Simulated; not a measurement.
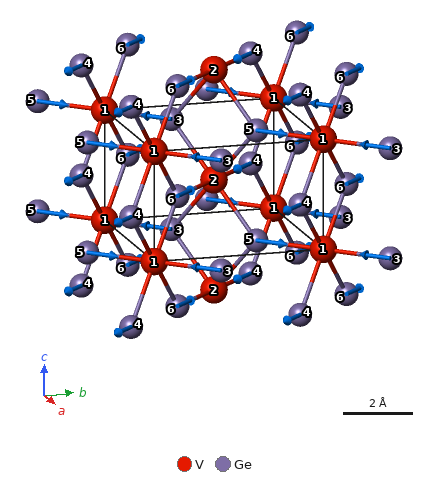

This is a relaxation of crystalline VGe$_{2}$ (built on the rutile_136 type) (coarse preliminary run). The starting structure is drawn; blue arrows show the displacements (the part carried along by the change of the cell is left out), magnified 3 times.

A ball-and-stick model of the cell of the calculation, seen slightly off an axis.

Case: rutile type (P4_2/mnm, No. 136).

Method: DFT PBE, scalar-relativistic, plane waves, PAW.

The input:
```yaml
crystal:
  lattice:
    - [5.1780254686, 0.0, 0.0]
    - [0.0, 5.1780254686, 0.0]
    - [0.0, 0.0, 3.3351713891]
  atoms:
    - { symbol: V, position: [0.0, 0.0, 0.0], spin: 0.26 }
    - { symbol: V, position: [0.5, 0.5, 0.5], spin: 0.26 }
    - { symbol: Ge, position: [0.306, 0.306, 0.0] }
    - { symbol: Ge, position: [0.194, 0.806, 0.5] }
    - { symbol: Ge, position: [0.694, 0.694, 0.0] }
    - { symbol: Ge, position: [0.806, 0.194, 0.5] }
basis:
  ecutwfc: 420
kpoints:
  mp_grid: { grid: [4, 4, 6] }
hamiltonian:
  xc: pbe
scf:
  occupations: { method: gaussian, width: 0.1 }
  lower_state_search: "off"
output:
  forces: true
  stress: true
  eigenvalues: true
  populations: true
magnetization:
  spin_polarized: true
relax:
  adjacent_minimum: "off"
  f_tol: 0.04
  max_steps: 70
  cell: { stress_tol: 0.4 }
```

Command:
```bash
dft run input.yaml --threads 1 --pin off --max-ram 2560MiB --backend cpu --events-out ev --progress --plain --runs-dir out
```

> Which element moves most?

Germanium: up to 0.35 Å, against 0.00 Å for vanadium.

> What did the optimiser do to the structure, and how much energy did it gain?

The largest moves relative to the cell, 0.35 Å, are those of Ge3, Ge4, Ge5 and Ge6. Ge4 goes along [1 −1 0]. V stays in place. The volume changes by +32.3 %, with a = b 5.178 → 6.554 Å (+26.6 %), c 3.335 → 2.754 Å (−17.4 %). Near-neighbour distances that change, for instance: Ge3–Ge3 3.335 → 2.754 Å, V1–V1 3.335 → 2.754 Å, V1–Ge4 2.191 → 2.551 Å, V1–Ge3 2.241 → 2.487 Å. Bond angles that change, for instance: Ge4–V1–Ge4 99.1° → 65.3°, V2–Ge3–V2 99.1° → 65.3°, Ge4–V1–Ge6 80.9° → 114.7°. The space group stays P4_2/mnm (No. 136). Over 11 accepted moves (14 points after the start) the energy falls by 1222 meV per atom. The largest force component goes from 2 to 0.002 eV/Å. Pressure: 54.97 GPa at the start and −0.16 GPa at the end. The line search rejected the trial step at point 9 of the run. At 2 points the geometry stayed and the basis and grid were re-selected for the new cell (energy shift of 93.8 meV per atom at most each time). The program noted that the starting moments weren't kept. The run may lie on a higher electronic state than the lowest, so the end point isn't shown to be the ground-state structure.

Cost: the PBE cell relaxation behind this (6 atoms in its input) took 7.3 min (wall time) on one thread of Arm Neoverse V1, with a peak memory of 0.55 GiB. The host was shared, so the time is rough. The program was a development build.
